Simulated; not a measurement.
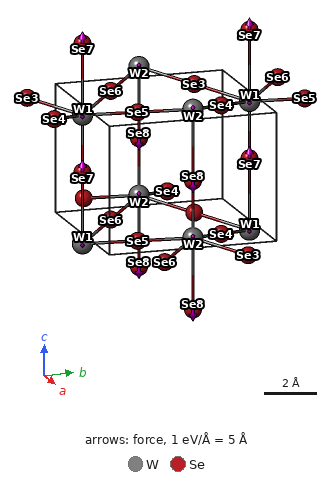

Starting geometry of a crystal of WSe$_{3}$ (a generated structure, set up in P4/nmm) with the computed forces as purple arrows. The picture is a ball-and-stick view of the cell of the calculation, seen slightly off an axis.

All numbers below come from DFT PBE, scalar-relativistic, plane waves, PAW. Settings: plane-wave cutoff 420 eV; k-point mesh 6 × 6 × 8; occupations gaussian; smearing width 0.1 eV; no spin polarisation; cell and atoms relaxed; force threshold 0.01 eV/Å; at most 80 steps.

> What follows when this structure is relaxed?

It isn't relaxed: the largest force vector, on Se atoms, is 0.10 eV/Å. The atoms end up moving mostly along the starting forces (cosine between the two patterns 0.98). The largest moves relative to the cell, 0.63 Å, are those of Se7 and Se8. Se7 goes along +c. Largest moves by element: Se 0.63 Å, W 0.10 Å. The drawn cell changes as follows: a = b 6.882 → 6.703 Å (−2.6 %), c 5.215 → 6.763 Å (+29.7 %); the volume changes by +23.0 %. Near-neighbour distances that change, for instance: W1–Se7 2.905 → 4.498 Å, W1–Se7 (another image) 2.311 → 2.265 Å, W1–Se3 2.467 → 2.453 Å. Near contacts open: W1–Se7 (2.90 → 4.50 Å), W2–Se8 (2.90 → 4.50 Å). Bond angles that change, for instance: Se3–W2–Se5 160.9° → 150.1°, Se3–W2–Se8 99.6° → 104.9°, Se3–W2–Se4 88.4° → 86.2°. The space group stays P4/nmm (No. 129). After 14 accepted moves (16 points after the start) the energy has fallen by 60.2 meV per atom. Largest force component: 0.1 eV/Å at the start, 0.0024 eV/Å at the end. The pressure goes from 0.04 to 0.00 GPa. At 2 points the geometry stayed and the basis and grid were re-selected for the new cell (energy shift of 3.5 meV per atom at most each time). Cost: 19 min on 1 thread of Arm Neoverse V2, with other jobs on the host, peak memory 1 GiB.
